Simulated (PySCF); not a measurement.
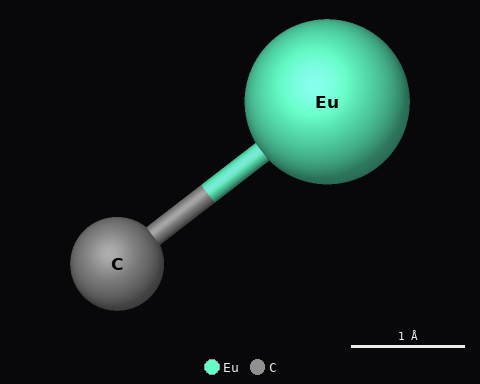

A diatomic species, drawn at its PBE/def2-TZVPP (UKS) bond length. The species is neutral and a spin multiplicity 12. Singly occupied orbitals: π↑↑↑↑ δ↑↑ φ↑↑ σ↑↑↑. Program: PySCF 2.14.0; Eu def2-TZVPP with ECP28, C def2-TZVPP; scalar-relativistic core potentials.

Give the equilibrium distance, the harmonic wavenumber and the dissociation energy to ground-configuration atoms with B3LYP/def2-TZVPP (UKS); HF/def2-TZVPP (UHF); MP2/def2-TZVPP (UHF); PBE/def2-TZVPP (UKS).

The species is CEu.

```json
{"level": "B3LYP/def2-TZVPP (UKS)", "r_e (Å)": "2.385", "ω_e (cm⁻¹)": "436", "D_e (eV)": "2.21"}
{"level": "HF/def2-TZVPP (UHF)", "r_e (Å)": "2.457", "ω_e (cm⁻¹)": "428", "D_e (eV)": "2.17"}
{"level": "MP2/def2-TZVPP (UHF)", "r_e (Å)": "2.341", "ω_e (cm⁻¹)": "463", "D_e (eV)": "2.34"}
{"level": "PBE/def2-TZVPP (UKS)", "r_e (Å)": "2.361", "ω_e (cm⁻¹)": "440", "D_e (eV)": "2.72"}
```
